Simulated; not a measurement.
**Geometry relaxation of SnGe$_{2}$O$_{3}$ (part 1 of 2)**

System: SnGe$_{2}$O$_{3}$ (P6/mmm, 6 atoms in the cell).
Method: DFT, r2SCAN+rVV10, plane waves, PAW, no spin polarisation.

The structure was built on a prototype by a generator; it need not be a known phase. The geometry comes from this level: PBEsol.

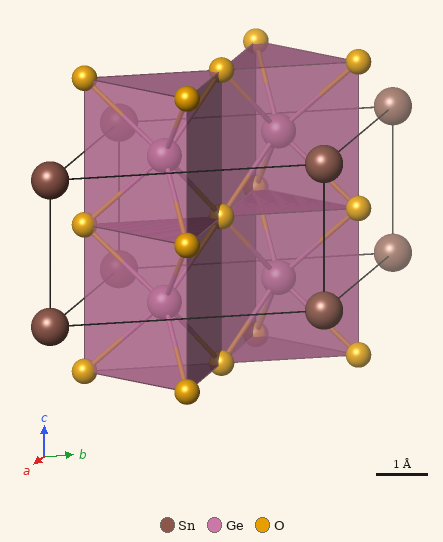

**Figure 1.** The starting structure (polyhedral view of the cell of the calculation, seen slightly off an axis; polyhedra are completed across the faces of the cell). An atom can appear more than once, as a periodic image.

### Results in brief

```csv
quantity,value
outcome,converged
space group (tolerance 0.01 Å),P6/mmm (191)
electrons treated,60
free energy,−16339.5968 eV
Fermi energy,11.064 eV
pressure,0.00 GPa
final volume,81.69 Å³
largest force (length of the vector) at the end,under 0.001 eV/Å
final cell,"a = 5.680 Å, b = 5.680 Å, c = 2.924 Å, α = 90.00°, β = 90.00°, γ = 120.00°"
hardware,"2 threads of Intel Xeon (Sapphire Rapids), 32 GiB of memory available, shared host"
wall time,38 s (CPU time 73 s)
peak memory,0.79 GiB
```

### Input file
```yaml
crystal:
  lattice:
    - [5.6136017673, 0.0, 0.0]
    - [-2.8068008836, 4.8615217372, 0.0]
    - [0.0, 0.0, 2.9512241329]
  atoms:
    - { symbol: Sn, position: [0.0, 0.0, 0.0] }
    - { symbol: Ge, position: [0.3333333333, 0.6666666667, 0.0] }
    - { symbol: Ge, position: [0.6666666667, 0.3333333333, 0.0] }
    - { symbol: O, position: [0.5, 0.0, 0.5] }
    - { symbol: O, position: [0.0, 0.5, 0.5] }
    - { symbol: O, position: [0.5, 0.5, 0.5] }
kpoints:
  mp_grid: { grid: [6, 6, 8] }
hamiltonian:
  xc: r2scan
  dispersion: rvv10
scf:
  occupations: { method: fermi_dirac, width: 0.03 }
relax:
  f_tol: 0.01
  cell: {}
  max_steps: 120
```

Launch command:
```bash
dft run input.yaml --threads 2 --pin off --max-ram 2211MiB --backend cpu --events-out ev --progress --plain --runs-dir out
```

### What the program printed
```
Engine: dft, x86_64-unknown-linux-gnu
Pseudopotentials: kind: paw
Pseudopotential: Sn, paw, valence charge 14, recommended cutoff 500 eV (meta_gga), Sn.paw
Pseudopotential: Ge, paw, valence charge 14, recommended cutoff 500 eV (meta_gga), Ge.paw
Pseudopotential: O, paw, valence charge 6, recommended cutoff 500 eV (meta_gga), O.paw
Functional definition: r2SCAN+rVV10
  parameter k0 = 0.174
  parameter k1 = 0.065
  parameter a1 = 4.9479
  exchange = r2scan_x(k0 = k0, k1 = k1, a1 = a1)
  correlation = r2scan_c + rvv10(11.95, 0.0093)
Crystal: 6 atoms, lattice volume = 80.541 Å³
Basis set: ecut = 500 eV, 2045 PW (Γ), exchange–correlation on 192×192×100 points (64 copies of the dense FFT grid, shifted against one another)
Bands: 36, of which v1, the nominal top of the filled ones, is band 30 counted from 1 (29 counted from 0)
Symmetry: 24 space group operations
Space group: P6/mmm (ITA 191), of the structure as read, at distance tolerance 4.3e-5 Å
k-points: 35 of 288
Non-local potential: Sn, projectors of the file, l = 0: 2, l = 1: 2, l = 2: 2, l = 3: 2
Non-local potential: Ge, projectors of the file, l = 0: 2, l = 1: 2, l = 2: 3, l = 3: 1
Non-local potential: O, projectors of the file, l = 0: 2, l = 1: 2, l = 2: 1
PAW form: soft (Blöchl's): semilocal exchange-correlation on the pseudo side does not see the compensation charge
rVV10 density: all electrons in the spheres
PAW frozen core: Sn, regenerated for the run's functional (the file was generated under x = pbe(κ = 0.804, μ = 0.2195149727645171), c = pbe(β = 0.06672455060314922))
PAW frozen core: Ge, regenerated for the run's functional (the file was generated under x = pbe(κ = 0.804, μ = 0.2195149727645171), c = pbe(β = 0.06672455060314922))
PAW frozen core: O, regenerated for the run's functional (the file was generated under x = pbe(κ = 0.804, μ = 0.2195149727645171), c = pbe(β = 0.06672455060314922))
PAW one-centre angular grid: Sn, 590 points (default); XC on 249 of its mesh's 2787 points in the sphere
PAW one-centre angular grid: Ge, 590 points (default); XC on 160 Gauss nodes
PAW one-centre angular grid: O, 302 points (default); XC on 160 Gauss nodes
Initial density: superposition of atomic densities (neutral atoms: chi_scale 0, normalization atom), corrected by the library's trained network
Initial wavefunctions: pseudopotential atomic-orbital guess
Functional: x = r2scan, c = r2scan + rvv10(b = 11.95, C = 0.0093); τ floored in thin density (d = 2e-4 eV/Å³)
SCF iter   1: F=—  HF=-16339.485911 eV  |F-HF|=—  |Δ(HF+E_count)|=         —  Δρ=1.08e-2  dr2=1.17e-1  dr2_τ=1.15e-1  ethr=1.77e-3  ⟨swp⟩=6.3  Hψ=5071  notcnv=0  defer=1
preconditioner: auto → Kerker (q_TF=auto, 2.598 Å⁻¹)  [metal: Δε(μ)=0.033 eV  Ē_g=19.869 eV  σ=0.030 eV  W_gap=0.25  n_scr=32 (ndim 8)  ℏωp=32.0 eV  f_vac=0.000  D(μ)=2.26/eV (n_scr^D=14)]
SCF iter   2: F=—  HF=-16339.581292 eV  |F-HF|=—  |Δ(HF+E_count)|=   9.54e-2  Δρ=6.07e-3  dr2=3.26e-2  dr2_τ=1.17e-3  ethr=1.95e-4  ⟨swp⟩=3.1  Hψ=2771  notcnv=0  defer=32
SCF iter   3: F=—  HF=-16339.578659 eV  |F-HF|=—  |Δ(HF+E_count)|=   2.63e-3  Δρ=2.62e-3  dr2=5.21e-3  dr2_τ=1.71e-4  ethr=5.43e-5  ⟨swp⟩=2.7  Hψ=2006  notcnv=0  defer=32
SCF iter   4: F=—  HF=-16339.578011 eV  |F-HF|=—  |Δ(HF+E_count)|=   6.48e-4  Δρ=9.04e-4  dr2=1.08e-3  dr2_τ=1.12e-4  ethr=8.69e-6  ⟨swp⟩=2.0  Hψ=2450  notcnv=0  defer=32
SCF iter   5: F=—  HF=-16339.577980 eV  |F-HF|=—  |Δ(HF+E_count)|=   3.09e-5  Δρ=4.79e-4  dr2=1.70e-4  dr2_τ=5.93e-6  ethr=1.80e-6  ⟨swp⟩=2.7  Hψ=2089  notcnv=0  defer=32
SCF iter   6: F=—  HF=-16339.578033 eV  |F-HF|=—  |Δ(HF+E_count)|=   5.28e-5  Δρ=1.18e-4  dr2=1.05e-5  dr2_τ=9.68e-7  ethr=2.83e-7  ⟨swp⟩=2.0  Hψ=1830  notcnv=0  defer=32
SCF iter   7: F=—  HF=-16339.578035 eV  |F-HF|=—  |Δ(HF+E_count)|=   1.91e-6  Δρ=4.85e-5  dr2=1.97e-6  dr2_τ=1.13e-7  ethr=1.75e-8  ⟨swp⟩=2.0  Hψ=1632  notcnv=0  defer=32
SCF iter   8: F=-16339.578035 eV  HF=-16339.578035 eV  |F-HF|=3.11e-8  |Δ(HF+E_count)|=   2.61e-7  Δρ=5.87e-6  dr2=4.36e-8  dr2_τ=1.70e-9  ethr=1.67e-10  ⟨swp⟩=3.2  Hψ=4831  notcnv=0
SCF 1 converged in 8 iterations: F = -16339.578035 eV  dr2 = 4.36e-8
  greatest PAW one-centre occupation: 0.998 electrons in one spin orbital (limit 2), on the Ge atom at site 2 (counted from 0), in its partial waves of l = 2
relax step   1: F+E_penalty+E_count = -16339.57803464 eV  Δ(F+E_penalty+E_count) = +0.000e0 eV  max|allowed force component| = 7.093e-17 eV/Å  Δτ_max = 0.0000 Å  P = +0.649 GPa  Ω = 80.541 Å³  (8 SCF iters, dr2 threshold 1.00e-7 eV, accepted)
Crystal: 6 atoms, lattice volume = 81.914 Å³
Basis set: ecut = 500 eV, 2075 PW (Γ), exchange–correlation on 192×192×100 points (64 copies of the dense FFT grid, shifted against one another)
rVV10 density: all electrons in the spheres
Initial density: handed on by an earlier stage of this run
Initial wavefunctions: those handed on with the density
iter 1 solved again at ethr=2.67e-5 eV; its pass at ethr=3.10e-3 eV (dr2=1.60e-2 eV) is discarded
SCF iter   1: F=—  HF=-16339.545052 eV  |F-HF|=—  |Δ(HF+E_count)|=         —  Δρ=5.61e-3  dr2=1.68e-2  dr2_τ=2.12e-2  ethr=2.67e-5  ⟨swp⟩=2.0  Hψ=6528  notcnv=0
preconditioner: auto → Kerker (q_TF=auto, 2.590 Å⁻¹)  [metal: Δε(μ)=0.071 eV  Ē_g=19.753 eV  σ=0.030 eV  W_gap=0.48  n_scr=32 (ndim 8)  ℏωp=31.8 eV  f_vac=0.000  D(μ)=1.88/eV (n_scr^D=6)]
SCF iter   2: F=—  HF=-16339.574825 eV  |F-HF|=—  |Δ(HF+E_count)|=   2.98e-2  Δρ=3.26e-3  dr2=3.93e-3  dr2_τ=5.35e-4  ethr=2.67e-5  ⟨swp⟩=2.0  Hψ=1996  notcnv=0
SCF iter   3: F=—  HF=-16339.574536 eV  |F-HF|=—  |Δ(HF+E_count)|=   2.89e-4  Δρ=1.55e-3  dr2=1.14e-3  dr2_τ=8.07e-5  ethr=6.55e-6  ⟨swp⟩=2.0  Hψ=1663  notcnv=0
SCF iter   4: F=—  HF=-16339.574379 eV  |F-HF|=—  |Δ(HF+E_count)|=   1.57e-4  Δρ=4.63e-4  dr2=2.01e-4  dr2_τ=7.98e-6  ethr=1.90e-6  ⟨swp⟩=1.9  Hψ=1318  notcnv=0
SCF iter   5: F=—  HF=-16339.574375 eV  |F-HF|=—  |Δ(HF+E_count)|=   3.42e-6  Δρ=2.16e-4  dr2=4.18e-5  dr2_τ=1.59e-6  ethr=3.36e-7  ⟨swp⟩=2.1  Hψ=1645  notcnv=0
SCF iter   6: F=—  HF=-16339.574379 eV  |F-HF|=—  |Δ(HF+E_count)|=   3.46e-6  Δρ=5.29e-5  dr2=3.31e-6  dr2_τ=4.72e-8  ethr=6.97e-8  ⟨swp⟩=2.0  Hψ=2290  notcnv=0
SCF iter   7: F=—  HF=-16339.574377 eV  |F-HF|=—  |Δ(HF+E_count)|=   1.62e-6  Δρ=3.03e-5  dr2=1.30e-6  dr2_τ=3.86e-8  ethr=1.00e-9  ⟨swp⟩=4.5  Hψ=4543  notcnv=0
SCF iter   8: F=-16339.574377 eV  HF=-16339.574377 eV  |F-HF|=1.38e-7  |Δ(HF+E_count)|=   3.47e-8  Δρ=1.25e-5  dr2=1.89e-7  dr2_τ=8.59e-9  ethr=1.00e-9  ⟨swp⟩=4.3  Hψ=3915  notcnv=0
SCF 2 converged in 8 iterations: F = -16339.574377 eV  dr2 = 1.89e-7
relax step   2: F+E_penalty+E_count = -16339.57437719 eV  Δ(F+E_penalty+E_count) = +3.657e-3 eV  max|allowed force component| = 5.860e-17 eV/Å  Δτ_max = 0.0000 Å  P = +0.647 GPa  Ω = 81.914 Å³  energy of the carried Pulay correction = -5.199e-4 eV  (8 SCF iters, dr2 threshold 6.00e-7 eV, rejected (line search))
Crystal: 6 atoms, lattice volume = 81.562 Å³
Basis set: ecut = 500 eV, 2081 PW (Γ), exchange–correlation on 192×192×100 points (64 copies of the dense FFT grid, shifted against one another)
rVV10 density: all electrons in the spheres
iter 1 solved again at ethr=5.72e-6 eV; its pass at ethr=3.10e-3 eV (dr2=3.43e-3 eV) is discarded
SCF iter   1: F=—  HF=-16339.590947 eV  |F-HF|=—  |Δ(HF+E_count)|=         —  Δρ=2.78e-3  dr2=3.11e-3  dr2_τ=5.13e-3  ethr=5.72e-6  ⟨swp⟩=2.0  Hψ=6614  notcnv=0
preconditioner: auto → Kerker (q_TF=auto, 2.592 Å⁻¹)  [metal: Δε(μ)=0.027 eV  Ē_g=19.724 eV  σ=0.030 eV  W_gap=0.22  n_scr=32 (ndim 8)  ℏωp=31.8 eV  f_vac=0.000  D(μ)=2.79/eV (n_scr^D=14)]
SCF iter   2: F=—  HF=-16339.596441 eV  |F-HF|=—  |Δ(HF+E_count)|=   5.49e-3  Δρ=1.52e-3  dr2=8.18e-4  dr2_τ=6.81e-5  ethr=5.18e-6  ⟨swp⟩=2.0  Hψ=1995  notcnv=0
SCF iter   3: F=—  HF=-16339.596374 eV  |F-HF|=—  |Δ(HF+E_count)|=   6.64e-5  Δρ=6.69e-4  dr2=2.34e-4  dr2_τ=1.93e-5  ethr=1.36e-6  ⟨swp⟩=2.1  Hψ=1547  notcnv=0
SCF iter   4: F=—  HF=-16339.596325 eV  |F-HF|=—  |Δ(HF+E_count)|=   4.95e-5  Δρ=1.55e-4  dr2=2.31e-5  dr2_τ=4.69e-7  ethr=3.90e-7  ⟨swp⟩=2.2  Hψ=1544  notcnv=0
SCF iter   5: F=—  HF=-16339.596324 eV  |F-HF|=—  |Δ(HF+E_count)|=   4.47e-7  Δρ=7.57e-5  dr2=4.56e-6  dr2_τ=1.38e-7  ethr=3.85e-8  ⟨swp⟩=2.5  Hψ=2163  notcnv=0
SCF iter   6: F=—  HF=-16339.596325 eV  |F-HF|=—  |Δ(HF+E_count)|=   9.91e-7  Δρ=2.37e-5  dr2=4.51e-7  dr2_τ=7.16e-9  ethr=7.59e-9  ⟨swp⟩=2.0  Hψ=2312  notcnv=0
SCF iter   7: F=—  HF=-16339.596325 eV  |F-HF|=—  |Δ(HF+E_count)|=   4.24e-7  Δρ=1.07e-5  dr2=1.13e-7  dr2_τ=2.54e-9  ethr=7.51e-10  ⟨swp⟩=2.0  Hψ=2305  notcnv=0
SCF iter   8: F=—  HF=-16339.596325 eV  |F-HF|=—  |Δ(HF+E_count)|=   5.13e-8  Δρ=4.17e-6  dr2=2.09e-8  dr2_τ=6.99e-10  ethr=1.88e-10  ⟨swp⟩=2.0  Hψ=1674  notcnv=0
SCF iter   9: F=—  HF=-16339.596325 eV  |F-HF|=—  |Δ(HF+E_count)|=  6.69e-10  Δρ=1.42e-6  dr2=3.30e-9  dr2_τ=4.68e-11  ethr=3.49e-11  ⟨swp⟩=2.2  Hψ=1632  notcnv=0
SCF iter  10: F=—  HF=-16339.596325 eV  |F-HF|=—  |Δ(HF+E_count)|=  3.38e-10  Δρ=3.09e-7  dr2=1.12e-10  dr2_τ=1.53e-12  ethr=5.49e-12  ⟨swp⟩=2.1  Hψ=1626  notcnv=0
SCF iter  11: F=-16339.596325 eV  HF=-16339.596325 eV  |F-HF|=5.46e-12  |Δ(HF+E_count)|=  5.46e-12  Δρ=1.12e-7  dr2=1.69e-11  dr2_τ=6.27e-13  ethr=1.00e-12  ⟨swp⟩=4.2  Hψ=3983  notcnv=0
SCF 3 converged in 11 iterations: F = -16339.596325 eV  dr2 = 1.69e-11
relax step   3: F+E_penalty+E_count = -16339.59632508 eV  Δ(F+E_penalty+E_count) = -1.829e-2 eV  max|allowed force component| = 1.018e-16 eV/Å  Δτ_max = 0.0000 Å  P = +0.144 GPa  Ω = 81.562 Å³  energy of the carried Pulay correction = -4.102e-4 eV  (11 SCF iters, accepted)
Crystal: 6 atoms, lattice volume = 81.723 Å³
rVV10 density: all electrons in the spheres
iter 1 solved again at ethr=1.34e-7 eV; its pass at ethr=3.10e-3 eV (dr2=8.06e-5 eV) is discarded
SCF iter   1: F=—  HF=-16339.596175 eV  |F-HF|=—  |Δ(HF+E_count)|=         —  Δρ=2.07e-4  dr2=7.89e-5  dr2_τ=6.15e-5  ethr=1.34e-7  ⟨swp⟩=2.0  Hψ=5393  notcnv=0
preconditioner: auto → Kerker (q_TF=auto, 2.591 Å⁻¹)  [metal: Δε(μ)=0.063 eV  Ē_g=19.719 eV  σ=0.030 eV  W_gap=0.45  n_scr=32 (ndim 8)  ℏωp=31.8 eV  f_vac=0.000  D(μ)=2.69/eV (n_scr^D=14)]
SCF iter   2: F=—  HF=-16339.596316 eV  |F-HF|=—  |Δ(HF+E_count)|=   1.42e-4  Δρ=1.57e-4  dr2=2.14e-5  dr2_τ=2.76e-6  ethr=1.32e-7  ⟨swp⟩=2.0  Hψ=1719  notcnv=0
SCF iter   3: F=—  HF=-16339.596312 eV  |F-HF|=—  |Δ(HF+E_count)|=   4.87e-6  Δρ=6.09e-5  dr2=9.40e-6  dr2_τ=2.12e-7  ethr=3.57e-8  ⟨swp⟩=2.0  Hψ=1585  notcnv=0
SCF iter   4: F=—  HF=-16339.596310 eV  |F-HF|=—  |Δ(HF+E_count)|=   1.14e-6  Δρ=5.01e-5  dr2=3.11e-6  dr2_τ=1.48e-7  ethr=1.57e-8  ⟨swp⟩=2.0  Hψ=1622  notcnv=0
SCF iter   5: F=-16339.596310 eV  HF=-16339.596310 eV  |F-HF|=3.05e-9  |Δ(HF+E_count)|=   5.76e-7  Δρ=6.08e-6  dr2=2.00e-8  dr2_τ=4.20e-10  ethr=1.03e-10  ⟨swp⟩=4.0  Hψ=4936  notcnv=0
SCF 4 converged in 5 iterations: F = -16339.596310 eV  dr2 = 2.00e-8
relax step   4: F+E_penalty+E_count = -16339.59630982 eV  Δ(F+E_penalty+E_count) = +1.525e-5 eV  max|allowed force component| = 5.089e-17 eV/Å  Δτ_max = 0.0000 Å  P = -0.048 GPa  Ω = 81.723 Å³  energy of the carried Pulay correction = -4.800e-4 eV  (5 SCF iters, dr2 threshold 6.15e-8 eV, accepted)
Crystal: 6 atoms, lattice volume = 81.689 Å³
rVV10 density: all electrons in the spheres
iter 1 solved again at ethr=4.96e-9 eV; its pass at ethr=3.10e-3 eV (dr2=2.98e-6 eV) is discarded
```
